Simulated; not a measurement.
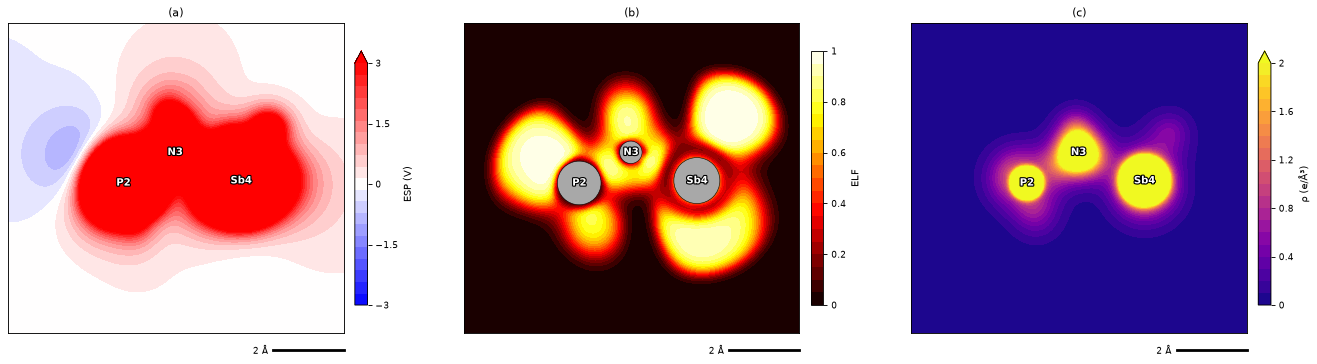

*H7NPSbSi (SMILES [SiH3]P[NH][SbH2]). (a) electrostatic potential; (b) electron localisation function; (c) electron density on the plane of atoms P2, N3 and Sb4. Grey discs cover the atomic cores in the ELF map.*

Geometry: PBE0-D4/def2-TZVP; core potentials replace the inner electrons of Sb.

Theory: RKS PBE0-D4/def2-TZVPP.

Input

```
crystal:
  periodic: [false, false, false]
  atoms:
    - {symbol: Si, position_ang: [-0.805874, 1.893490, 0.083350]}
    - {symbol: P, position_ang: [0.966251, 0.727899, 0.848824]}
    - {symbol: N, position_ang: [1.010225, -0.594888, -0.228440]}
    - {symbol: Sb, position_ang: [-0.406456, -2.051914, -0.403178]}
    - {symbol: H, position_ang: [-0.396164, 2.627310, -1.142359]}
    - {symbol: H, position_ang: [-1.208027, 2.867436, 1.134494]}
    - {symbol: H, position_ang: [-1.973185, 1.032065, -0.257310]}
    - {symbol: H, position_ang: [0.277474, 0.212197, 1.990476]}
    - {symbol: H, position_ang: [1.955862, -0.888697, -0.422941]}
    - {symbol: H, position_ang: [0.138227, -2.586144, -1.938742]}
    - {symbol: H, position_ang: [0.507165, -3.295754, 0.356227]}
basis:
  gaussian: {orbitals: def2-TZVPP}
hamiltonian: {xc: pbe0, dispersion: d4}
output: {orbitals: {seedname: orbitals}}
```

Run with:

```sh
dft run in.yaml --threads 4 --pin off --events-out ev --progress --plain --max-ram 10444MiB
```

What do the fields say about this system?

Answer.
- The plane passes through P, N and Sb nuclei.
- P–N (1.71 Å): ρ is about 1.3 e/Å³ halfway; the ELF peaks at about 0.90 between the atoms (a polar covalent bond).
- Sb–N (2.04 Å): the density is about 0.8 e/Å³ at the midpoint; the ELF peaks at about 0.85 in the valence shell of N, 0.6 Å from its nucleus, and drops to about 0.15 between the two atoms.
- The ELF also peaks beside P2, away from the bonds: lone-pair regions.
- Outside the dense part of the molecule the potential is most negative (−0.9 V) near P2.

Time and hardware: the PBE0-D4/def2-TZVPP single point behind this (11 atoms in its input) took 2.5 s (wall time) on 4 threads of Intel Xeon 6975P-C. The host was shared, so the time is rough. The program was a development build.
